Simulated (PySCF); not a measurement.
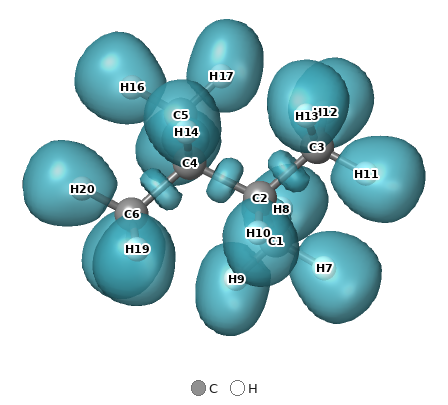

The picture shows: C$_{6}$H$_{14}$ (SMILES CC(C)C(C)C). Isosurface of the ELF at 0.8 (cyan), seen across its widest extent. Core shells and regions of very low density are left out.

Geometry: PBE0-D3(BJ)/def2-SVP.

Theory: CAM-B3LYP/def2-SVPD, SCF density, gas phase (PySCF 2.14.0).

```xyz
20

C    -1.0227    1.2998   -0.9854
C    -0.8764    0.2610    0.1231
C    -1.8859   -0.8678   -0.0611
C     0.5641   -0.2698    0.2884
C     1.1173   -0.9424   -0.9647
C     1.5189    0.8110    0.7852
H    -2.0421    1.7158   -0.9956
H    -0.8426    0.8581   -1.9786
H    -0.3255    2.1420   -0.8613
H    -1.1211    0.7628    1.0778
H    -2.9172   -0.4827   -0.0366
H    -1.7536   -1.3776   -1.0290
H    -1.7923   -1.6268    0.7317
H     0.5100   -1.0418    1.0784
H     1.2543   -0.2191   -1.7845
H     2.1016   -1.3920   -0.7615
H     0.4591   -1.7444   -1.3311
H     1.6793    1.5931    0.0259
H     1.1349    1.3008    1.6941
H     2.5057    0.3856    1.0253
```

> Identify the bonds, lone pairs and shells in this picture.

At this value the surface marks out five regions between bonded C–C atoms (shared pairs) and 14 regions around hydrogen nuclei.

Values along some short contacts:
C–C (1.53 Å): the ELF peaks at about 0.95 between the atoms, as expected for a shared electron pair. C–H (1.10 Å): the ELF climbs to about 1 towards the hydrogen, as it does in any bond to H: a covalent bond by its length.

Cost: the TDDFT CAM-B3LYP/def2-SVPD run behind this (20 atoms in its input) took 75 s of wall time on one thread of Arm Neoverse V1, with a peak memory of 1.1 GiB. The host was shared with other jobs.
